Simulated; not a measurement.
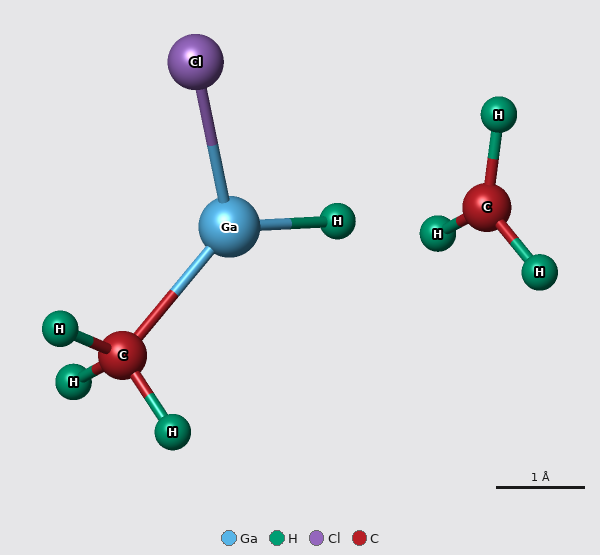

Figure 1. The starting structure (ball-and-stick view, seen at a tilt). Sticks mark near contacts. Bond lengths as drawn: Cl–Ga 2.19 Å, C–Ga 1.97 Å, C–H 1.10 to 1.11 Å and Ga–H 1.60 Å.

**Molecular dynamics, with input and output: C2H7ClGa (part 1 of 4)**

- system: C2H7ClGa, multiplicity 2
- method: UKS PBE/def2-SVP

It belongs to a series of runs on one base structure; here: dynamics from the highest image of the converged band.

The program's output:
```
Engine: dft, x86_64-unknown-linux-gnu
Functional definition: PBE
  parameter kappa = 0.804
  parameter beta = 0.06672455060314922
  exchange = pbe_x(kappa = kappa, mu = beta*pi^2/3)
  correlation = pbe_c(beta = beta)
1272 factors; their error is unknown
mean field evaluation 1: about -67044.2908 eV, gradient 5.5e1 eV
mean field evaluation 2: about -67007.1269 eV, gradient 8.8e1 eV
mean field evaluation 4: about -67059.0663 eV, gradient 1.0e1 eV
mean field evaluation 8: about -67059.6108 eV, gradient 1.4e-1 eV
mean field evaluation 16: about -67059.5581 eV, gradient 4.4e-4 eV
mean field -67059.55808809 eV, -2464.3933051362 hartree, gradient 1.4e-5 eV, S^2 0.753635; 0 other end points of the search recorded, 0 dependent functions left out
the calculation of the forces begins
reference -67059.55813114 eV, -2464.3933067184 hartree; 34, 33 occupied and 79, 80 virtual orbitals, 1272 factors
md step     0: t =     0.00 fs  T =   100.0 K  F+E_penalty+E_count = -67059.55808809 eV  E_kin = 0.116334 eV  conserved = -67059.44175409 eV  (32 SCF iters)
these checks for a lower state are left out or cut short: starts, cluster_reference, orbital_swaps, neighbouring_geometries, increment
1272 factors; their error is unknown
mean field -67059.55551697 eV, -2464.3932106495 hartree, gradient 1.2e-5 eV, S^2 0.753663; 0 other end points of the search recorded, 0 dependent functions left out
the calculation of the forces begins
reference -67059.55556004 eV, -2464.3932122321 hartree; 34, 33 occupied and 79, 80 virtual orbitals, 1272 factors
md step     1: t =     0.50 fs  T =    97.8 K  F+E_penalty+E_count = -67059.55551697 eV  E_kin = 0.113803 eV  conserved = -67059.44171386 eV  (33 SCF iters)
[... from here on the SCF iterations and repeated set-up lines of each step are left out, up to the last step ...]
md step     2: t =     1.00 fs  T =    91.9 K  F+E_penalty+E_count = -67059.54850236 eV  E_kin = 0.106898 eV  conserved = -67059.44160411 eV  (33 SCF iters)
md step     3: t =     1.50 fs  T =    83.6 K  F+E_penalty+E_count = -67059.53876953 eV  E_kin = 0.097311 eV  conserved = -67059.44145893 eV  (33 SCF iters)
md step     4: t =     2.00 fs  T =    75.0 K  F+E_penalty+E_count = -67059.52860008 eV  E_kin = 0.087278 eV  conserved = -67059.44132248 eV  (26 SCF iters)
md step     5: t =     2.50 fs  T =    67.8 K  F+E_penalty+E_count = -67059.52013749 eV  E_kin = 0.078902 eV  conserved = -67059.44123550 eV  (26 SCF iters)
md step     6: t =     3.00 fs  T =    63.2 K  F+E_penalty+E_count = -67059.51475046 eV  E_kin = 0.073529 eV  conserved = -67059.44122168 eV  (24 SCF iters)
md step     7: t =     3.50 fs  T =    61.4 K  F+E_penalty+E_count = -67059.51266168 eV  E_kin = 0.071382 eV  conserved = -67059.44128011 eV  (26 SCF iters)
md step     8: t =     4.00 fs  T =    61.5 K  F+E_penalty+E_count = -67059.51296043 eV  E_kin = 0.071574 eV  conserved = -67059.44138651 eV  (26 SCF iters)
md step     9: t =     4.50 fs  T =    62.3 K  F+E_penalty+E_count = -67059.51398174 eV  E_kin = 0.072479 eV  conserved = -67059.44150229 eV  (27 SCF iters)
md step    10: t =     5.00 fs  T =    62.2 K  F+E_penalty+E_count = -67059.51391220 eV  E_kin = 0.072325 eV  conserved = -67059.44158726 eV  (26 SCF iters)
md step    11: t =     5.50 fs  T =    60.0 K  F+E_penalty+E_count = -67059.51142450 eV  E_kin = 0.069813 eV  conserved = -67059.44161111 eV  (33 SCF iters)
md step    12: t =     6.00 fs  T =    55.5 K  F+E_penalty+E_count = -67059.50615318 eV  E_kin = 0.064591 eV  conserved = -67059.44156256 eV  (27 SCF iters)
md step    13: t =     6.50 fs  T =    49.4 K  F+E_penalty+E_count = -67059.49887134 eV  E_kin = 0.057418 eV  conserved = -67059.44145335 eV  (27 SCF iters)
md step    14: t =     7.00 fs  T =    43.0 K  F+E_penalty+E_count = -67059.49130031 eV  E_kin = 0.049983 eV  conserved = -67059.44131710 eV  (27 SCF iters)
md step    15: t =     7.50 fs  T =    38.1 K  F+E_penalty+E_count = -67059.48557744 eV  E_kin = 0.044377 eV  conserved = -67059.44120022 eV  (27 SCF iters)
md step    16: t =     8.00 fs  T =    36.4 K  F+E_penalty+E_count = -67059.48352971 eV  E_kin = 0.042384 eV  conserved = -67059.44114549 eV  (26 SCF iters)
md step    17: t =     8.50 fs  T =    38.5 K  F+E_penalty+E_count = -67059.48600911 eV  E_kin = 0.044834 eV  conserved = -67059.44117482 eV  (26 SCF iters)
md step    18: t =     9.00 fs  T =    44.1 K  F+E_penalty+E_count = -67059.49255562 eV  E_kin = 0.051276 eV  conserved = -67059.44127942 eV  (26 SCF iters)
md step    19: t =     9.50 fs  T =    51.7 K  F+E_penalty+E_count = -67059.50153102 eV  E_kin = 0.060107 eV  conserved = -67059.44142452 eV  (26 SCF iters)
md step    20: t =    10.00 fs  T =    59.4 K  F+E_penalty+E_count = -67059.51065641 eV  E_kin = 0.069092 eV  conserved = -67059.44156434 eV  (25 SCF iters)
md step    21: t =    10.50 fs  T =    65.4 K  F+E_penalty+E_count = -67059.51772695 eV  E_kin = 0.076068 eV  conserved = -67059.44165886 eV  (26 SCF iters)
md step    22: t =    11.00 fs  T =    68.4 K  F+E_penalty+E_count = -67059.52124462 eV  E_kin = 0.079560 eV  conserved = -67059.44168494 eV  (33 SCF iters)
md step    23: t =    11.50 fs  T =    68.0 K  F+E_penalty+E_count = -67059.52078962 eV  E_kin = 0.079149 eV  conserved = -67059.44164020 eV  (32 SCF iters)
md step    24: t =    12.00 fs  T =    64.9 K  F+E_penalty+E_count = -67059.51706194 eV  E_kin = 0.075520 eV  conserved = -67059.44154169 eV  (26 SCF iters)
md step    25: t =    12.50 fs  T =    60.3 K  F+E_penalty+E_count = -67059.51161103 eV  E_kin = 0.070190 eV  conserved = -67059.44142121 eV  (26 SCF iters)
md step    26: t =    13.00 fs  T =    55.9 K  F+E_penalty+E_count = -67059.50633168 eV  E_kin = 0.065015 eV  conserved = -67059.44131711 eV  (26 SCF iters)
md step    27: t =    13.50 fs  T =    52.9 K  F+E_penalty+E_count = -67059.50285918 eV  E_kin = 0.061596 eV  conserved = -67059.44126311 eV  (26 SCF iters)
md step    28: t =    14.00 fs  T =    52.2 K  F+E_penalty+E_count = -67059.50204169 eV  E_kin = 0.060765 eV  conserved = -67059.44127680 eV  (26 SCF iters)
md step    29: t =    14.50 fs  T =    53.6 K  F+E_penalty+E_count = -67059.50366852 eV  E_kin = 0.062316 eV  conserved = -67059.44135253 eV  (26 SCF iters)
md step    30: t =    15.00 fs  T =    56.0 K  F+E_penalty+E_count = -67059.50656087 eV  E_kin = 0.065098 eV  conserved = -67059.44146275 eV  (26 SCF iters)
md step    31: t =    15.50 fs  T =    58.0 K  F+E_penalty+E_count = -67059.50900356 eV  E_kin = 0.067436 eV  conserved = -67059.44156748 eV  (27 SCF iters)
md step    32: t =    16.00 fs  T =    58.2 K  F+E_penalty+E_count = -67059.50936981 eV  E_kin = 0.067742 eV  conserved = -67059.44162813 eV  (27 SCF iters)
md step    33: t =    16.50 fs  T =    56.0 K  F+E_penalty+E_count = -67059.50672421 eV  E_kin = 0.065104 eV  conserved = -67059.44162061 eV  (27 SCF iters)
md step    34: t =    17.00 fs  T =    51.3 K  F+E_penalty+E_count = -67059.50119767 eV  E_kin = 0.059654 eV  conserved = -67059.44154386 eV  (27 SCF iters)
md step    35: t =    17.50 fs  T =    45.2 K  F+E_penalty+E_count = -67059.49400098 eV  E_kin = 0.052580 eV  conserved = -67059.44142117 eV  (27 SCF iters)
md step    36: t =    18.00 fs  T =    39.3 K  F+E_penalty+E_count = -67059.48705853 eV  E_kin = 0.045766 eV  conserved = -67059.44129232 eV  (26 SCF iters)
md step    37: t =    18.50 fs  T =    35.4 K  F+E_penalty+E_count = -67059.48238317 eV  E_kin = 0.041183 eV  conserved = -67059.44120057 eV  (26 SCF iters)
md step    38: t =    19.00 fs  T =    34.6 K  F+E_penalty+E_count = -67059.48141452 eV  E_kin = 0.040241 eV  conserved = -67059.44117370 eV  (25 SCF iters)
md step    39: t =    19.50 fs  T =    37.3 K  F+E_penalty+E_count = -67059.48458050 eV  E_kin = 0.043365 eV  conserved = -67059.44121562 eV  (26 SCF iters)
md step    40: t =    20.00 fs  T =    42.9 K  F+E_penalty+E_count = -67059.49122890 eV  E_kin = 0.049921 eV  conserved = -67059.44130769 eV  (26 SCF iters)
md step    41: t =    20.50 fs  T =    50.3 K  F+E_penalty+E_count = -67059.49991311 eV  E_kin = 0.058494 eV  conserved = -67059.44141865 eV  (26 SCF iters)
md step    42: t =    21.00 fs  T =    57.9 K  F+E_penalty+E_count = -67059.50887694 eV  E_kin = 0.067360 eV  conserved = -67059.44151731 eV  (26 SCF iters)
md step    43: t =    21.50 fs  T =    64.4 K  F+E_penalty+E_count = -67059.51654805 eV  E_kin = 0.074967 eV  conserved = -67059.44158104 eV  (33 SCF iters)
md step    44: t =    22.00 fs  T =    69.0 K  F+E_penalty+E_count = -67059.52190587 eV  E_kin = 0.080308 eV  conserved = -67059.44159813 eV  (32 SCF iters)
md step    45: t =    22.50 fs  T =    71.4 K  F+E_penalty+E_count = -67059.52467143 eV  E_kin = 0.083103 eV  conserved = -67059.44156843 eV  (33 SCF iters)
md step    46: t =    23.00 fs  T =    72.0 K  F+E_penalty+E_count = -67059.52530876 eV  E_kin = 0.083806 eV  conserved = -67059.44150302 eV  (33 SCF iters)
md step    47: t =    23.50 fs  T =    71.7 K  F+E_penalty+E_count = -67059.52484360 eV  E_kin = 0.083420 eV  conserved = -67059.44142321 eV  (27 SCF iters)
md step    48: t =    24.00 fs  T =    71.5 K  F+E_penalty+E_count = -67059.52452155 eV  E_kin = 0.083165 eV  conserved = -67059.44135649 eV  (26 SCF iters)
md step    49: t =    24.50 fs  T =    72.2 K  F+E_penalty+E_count = -67059.52537538 eV  E_kin = 0.084047 eV  conserved = -67059.44132837 eV  (26 SCF iters)
md step    50: t =    25.00 fs  T =    74.3 K  F+E_penalty+E_count = -67059.52783078 eV  E_kin = 0.086479 eV  conserved = -67059.44135224 eV  (26 SCF iters)
md step    51: t =    25.50 fs  T =    77.4 K  F+E_penalty+E_count = -67059.53150387 eV  E_kin = 0.090081 eV  conserved = -67059.44142242 eV  (26 SCF iters)
md step    52: t =    26.00 fs  T =    80.6 K  F+E_penalty+E_count = -67059.53529433 eV  E_kin = 0.093779 eV  conserved = -67059.44151533 eV  (27 SCF iters)
md step    53: t =    26.50 fs  T =    82.7 K  F+E_penalty+E_count = -67059.53775788 eV  E_kin = 0.096161 eV  conserved = -67059.44159661 eV  (32 SCF iters)
md step    54: t =    27.00 fs  T =    82.5 K  F+E_penalty+E_count = -67059.53762898 eV  E_kin = 0.095993 eV  conserved = -67059.44163637 eV  (32 SCF iters)
md step    55: t =    27.50 fs  T =    79.7 K  F+E_penalty+E_count = -67059.53428566 eV  E_kin = 0.092666 eV  conserved = -67059.44161980 eV  (33 SCF iters)
md step    56: t =    28.00 fs  T =    74.3 K  F+E_penalty+E_count = -67059.52798142 eV  E_kin = 0.086429 eV  conserved = -67059.44155252 eV  (32 SCF iters)
md step    57: t =    28.50 fs  T =    67.3 K  F+E_penalty+E_count = -67059.51976079 eV  E_kin = 0.078303 eV  conserved = -67059.44145757 eV  (33 SCF iters)
md step    58: t =    29.00 fs  T =    59.9 K  F+E_penalty+E_count = -67059.51110618 eV  E_kin = 0.069741 eV  conserved = -67059.44136504 eV  (27 SCF iters)
md step    59: t =    29.50 fs  T =    53.4 K  F+E_penalty+E_count = -67059.50347288 eV  E_kin = 0.062173 eV  conserved = -67059.44129972 eV  (26 SCF iters)
md step    60: t =    30.00 fs  T =    48.7 K  F+E_penalty+E_count = -67059.49790101 eV  E_kin = 0.056628 eV  conserved = -67059.44127295 eV  (26 SCF iters)
md step    61: t =    30.50 fs  T =    46.0 K  F+E_penalty+E_count = -67059.49482948 eV  E_kin = 0.053547 eV  conserved = -67059.44128242 eV  (26 SCF iters)
md step    62: t =    31.00 fs  T =    45.4 K  F+E_penalty+E_count = -67059.49412105 eV  E_kin = 0.052803 eV  conserved = -67059.44131778 eV  (26 SCF iters)
md step    63: t =    31.50 fs  T =    46.3 K  F+E_penalty+E_count = -67059.49521738 eV  E_kin = 0.053850 eV  conserved = -67059.44136709 eV  (26 SCF iters)
md step    64: t =    32.00 fs  T =    48.1 K  F+E_penalty+E_count = -67059.49732950 eV  E_kin = 0.055910 eV  conserved = -67059.44141958 eV  (27 SCF iters)
md step    65: t =    32.50 fs  T =    50.0 K  F+E_penalty+E_count = -67059.49961748 eV  E_kin = 0.058153 eV  conserved = -67059.44146490 eV  (27 SCF iters)
md step    66: t =    33.00 fs  T =    51.5 K  F+E_penalty+E_count = -67059.50136174 eV  E_kin = 0.059869 eV  conserved = -67059.44149276 eV  (27 SCF iters)
md step    67: t =    33.50 fs  T =    52.1 K  F+E_penalty+E_count = -67059.50212991 eV  E_kin = 0.060635 eV  conserved = -67059.44149445 eV  (27 SCF iters)
md step    68: t =    34.00 fs  T =    52.0 K  F+E_penalty+E_count = -67059.50190844 eV  E_kin = 0.060441 eV  conserved = -67059.44146738 eV  (27 SCF iters)
md step    69: t =    34.50 fs  T =    51.3 K  F+E_penalty+E_count = -67059.50113227 eV  E_kin = 0.059713 eV  conserved = -67059.44141939 eV  (27 SCF iters)
md step    70: t =    35.00 fs  T =    50.9 K  F+E_penalty+E_count = -67059.50055592 eV  E_kin = 0.059188 eV  conserved = -67059.44136830 eV  (32 SCF iters)
md step    71: t =    35.50 fs  T =    51.3 K  F+E_penalty+E_count = -67059.50097537 eV  E_kin = 0.059640 eV  conserved = -67059.44133575 eV  (27 SCF iters)
md step    72: t =    36.00 fs  T =    52.9 K  F+E_penalty+E_count = -67059.50289600 eV  E_kin = 0.061558 eV  conserved = -67059.44133788 eV  (26 SCF iters)
md step    73: t =    36.50 fs  T =    55.8 K  F+E_penalty+E_count = -67059.50628945 eV  E_kin = 0.064913 eV  conserved = -67059.44137648 eV  (25 SCF iters)
md step    74: t =    37.00 fs  T =    59.4 K  F+E_penalty+E_count = -67059.51056015 eV  E_kin = 0.069121 eV  conserved = -67059.44143917 eV  (26 SCF iters)
md step    75: t =    37.50 fs  T =    62.9 K  F+E_penalty+E_count = -67059.51473624 eV  E_kin = 0.073232 eV  conserved = -67059.44150442 eV  (27 SCF iters)
md step    76: t =    38.00 fs  T =    65.5 K  F+E_penalty+E_count = -67059.51779885 eV  E_kin = 0.076247 eV  conserved = -67059.44155153 eV  (26 SCF iters)
md step    77: t =    38.50 fs  T =    66.6 K  F+E_penalty+E_count = -67059.51900121 eV  E_kin = 0.077432 eV  conserved = -67059.44156878 eV  (27 SCF iters)
md step    78: t =    39.00 fs  T =    65.8 K  F+E_penalty+E_count = -67059.51805558 eV  E_kin = 0.076500 eV  conserved = -67059.44155573 eV  (27 SCF iters)
md step    79: t =    39.50 fs  T =    63.3 K  F+E_penalty+E_count = -67059.51514888 eV  E_kin = 0.073629 eV  conserved = -67059.44151992 eV  (27 SCF iters)
md step    80: t =    40.00 fs  T =    59.6 K  F+E_penalty+E_count = -67059.51083378 eV  E_kin = 0.069363 eV  conserved = -67059.44147122 eV  (27 SCF iters)
md step    81: t =    40.50 fs  T =    55.4 K  F+E_penalty+E_count = -67059.50587709 eV  E_kin = 0.064459 eV  conserved = -67059.44141810 eV  (26 SCF iters)
md step    82: t =    41.00 fs  T =    51.4 K  F+E_penalty+E_count = -67059.50112202 eV  E_kin = 0.059754 eV  conserved = -67059.44136773 eV  (26 SCF iters)
md step    83: t =    41.50 fs  T =    48.2 K  F+E_penalty+E_count = -67059.49736658 eV  E_kin = 0.056038 eV  conserved = -67059.44132811 eV  (26 SCF iters)
md step    84: t =    42.00 fs  T =    46.4 K  F+E_penalty+E_count = -67059.49523178 eV  E_kin = 0.053923 eV  conserved = -67059.44130854 eV  (26 SCF iters)
md step    85: t =    42.50 fs  T =    46.2 K  F+E_penalty+E_count = -67059.49501576 eV  E_kin = 0.053699 eV  conserved = -67059.44131671 eV  (26 SCF iters)
md step    86: t =    43.00 fs  T =    47.5 K  F+E_penalty+E_count = -67059.49658079 eV  E_kin = 0.055227 eV  conserved = -67059.44135338 eV  (26 SCF iters)
md step    87: t =    43.50 fs  T =    49.8 K  F+E_penalty+E_count = -67059.49934966 eV  E_kin = 0.057941 eV  conserved = -67059.44140864 eV  (26 SCF iters)
md step    88: t =    44.00 fs  T =    52.4 K  F+E_penalty+E_count = -67059.50246259 eV  E_kin = 0.060999 eV  conserved = -67059.44146374 eV  (26 SCF iters)
md step    89: t =    44.50 fs  T =    54.6 K  F+E_penalty+E_count = -67059.50506846 eV  E_kin = 0.063571 eV  conserved = -67059.44149766 eV  (26 SCF iters)
md step    90: t =    45.00 fs  T =    56.0 K  F+E_penalty+E_count = -67059.50664689 eV  E_kin = 0.065151 eV  conserved = -67059.44149633 eV  (26 SCF iters)
md step    91: t =    45.50 fs  T =    56.5 K  F+E_penalty+E_count = -67059.50722191 eV  E_kin = 0.065762 eV  conserved = -67059.44145956 eV  (25 SCF iters)
md step    92: t =    46.00 fs  T =    56.7 K  F+E_penalty+E_count = -67059.50736163 eV  E_kin = 0.065960 eV  conserved = -67059.44140152 eV  (26 SCF iters)
md step    93: t =    46.50 fs  T =    57.3 K  F+E_penalty+E_count = -67059.50795272 eV  E_kin = 0.066606 eV  conserved = -67059.44134720 eV  (26 SCF iters)
md step    94: t =    47.00 fs  T =    58.9 K  F+E_penalty+E_count = -67059.50983054 eV  E_kin = 0.068512 eV  conserved = -67059.44131893 eV  (25 SCF iters)
md step    95: t =    47.50 fs  T =    62.0 K  F+E_penalty+E_count = -67059.51342957 eV  E_kin = 0.072101 eV  conserved = -67059.44132863 eV  (32 SCF iters)
md step    96: t =    48.00 fs  T =    66.4 K  F+E_penalty+E_count = -67059.51859094 eV  E_kin = 0.077216 eV  conserved = -67059.44137465 eV  (25 SCF iters)
md step    97: t =    48.50 fs  T =    71.5 K  F+E_penalty+E_count = -67059.52458770 eV  E_kin = 0.083144 eV  conserved = -67059.44144335 eV  (25 SCF iters)
md step    98: t =    49.00 fs  T =    76.3 K  F+E_penalty+E_count = -67059.53033322 eV  E_kin = 0.088817 eV  conserved = -67059.44151573 eV  (32 SCF iters)
md step    99: t =    49.50 fs  T =    80.0 K  F+E_penalty+E_count = -67059.53467456 eV  E_kin = 0.093100 eV  conserved = -67059.44157439 eV  (33 SCF iters)
md step   100: t =    50.00 fs  T =    81.7 K  F+E_penalty+E_count = -67059.53667322 eV  E_kin = 0.095067 eV  conserved = -67059.44160618 eV  (32 SCF iters)
md step   101: t =    50.50 fs  T =    81.0 K  F+E_penalty+E_count = -67059.53582098 eV  E_kin = 0.094218 eV  conserved = -67059.44160316 eV  (32 SCF iters)
md step   102: t =    51.00 fs  T =    77.9 K  F+E_penalty+E_count = -67059.53216910 eV  E_kin = 0.090606 eV  conserved = -67059.44156359 eV  (32 SCF iters)
md step   103: t =    51.50 fs  T =    72.9 K  F+E_penalty+E_count = -67059.52635346 eV  E_kin = 0.084860 eV  conserved = -67059.44149372 eV  (33 SCF iters)
md step   104: t =    52.00 fs  T =    67.1 K  F+E_penalty+E_count = -67059.51948869 eV  E_kin = 0.078079 eV  conserved = -67059.44140971 eV  (26 SCF iters)
md step   105: t =    52.50 fs  T =    61.5 K  F+E_penalty+E_count = -67059.51291229 eV  E_kin = 0.071579 eV  conserved = -67059.44133375 eV  (26 SCF iters)
md step   106: t =    53.00 fs  T =    57.2 K  F+E_penalty+E_count = -67059.50782260 eV  E_kin = 0.066533 eV  conserved = -67059.44128999 eV  (25 SCF iters)
md step   107: t =    53.50 fs  T =    54.7 K  F+E_penalty+E_count = -67059.50490883 eV  E_kin = 0.063616 eV  conserved = -67059.44129320 eV  (26 SCF iters)
md step   108: t =    54.00 fs  T =    54.0 K  F+E_penalty+E_count = -67059.50412524 eV  E_kin = 0.062783 eV  conserved = -67059.44134187 eV  (26 SCF iters)
md step   109: t =    54.50 fs  T =    54.4 K  F+E_penalty+E_count = -67059.50471719 eV  E_kin = 0.063300 eV  conserved = -67059.44141754 eV  (26 SCF iters)
md step   110: t =    55.00 fs  T =    55.0 K  F+E_penalty+E_count = -67059.50551019 eV  E_kin = 0.064019 eV  conserved = -67059.44149105 eV  (27 SCF iters)
md step   111: t =    55.50 fs  T =    54.9 K  F+E_penalty+E_count = -67059.50536029 eV  E_kin = 0.063826 eV  conserved = -67059.44153393 eV  (26 SCF iters)
md step   112: t =    56.00 fs  T =    53.4 K  F+E_penalty+E_count = -67059.50359515 eV  E_kin = 0.062065 eV  conserved = -67059.44152970 eV  (27 SCF iters)
md step   113: t =    56.50 fs  T =    50.5 K  F+E_penalty+E_count = -67059.50027842 eV  E_kin = 0.058800 eV  conserved = -67059.44147853 eV  (26 SCF iters)
```

Timing: the PBE/def2-SVP dynamics run behind this (11 atoms in its input) took 5.3 min of wall time on 4 threads of Intel Xeon at 2.8 GHz (Skylake/Cascade Lake), with a peak memory of 0.23 GiB. Command: `dft run input.yaml --threads 4 --pin off --max-ram 5120MiB --backend cpu --events-out ev --progress --plain --runs-dir out`. The host was shared with other jobs. The program was a development build.
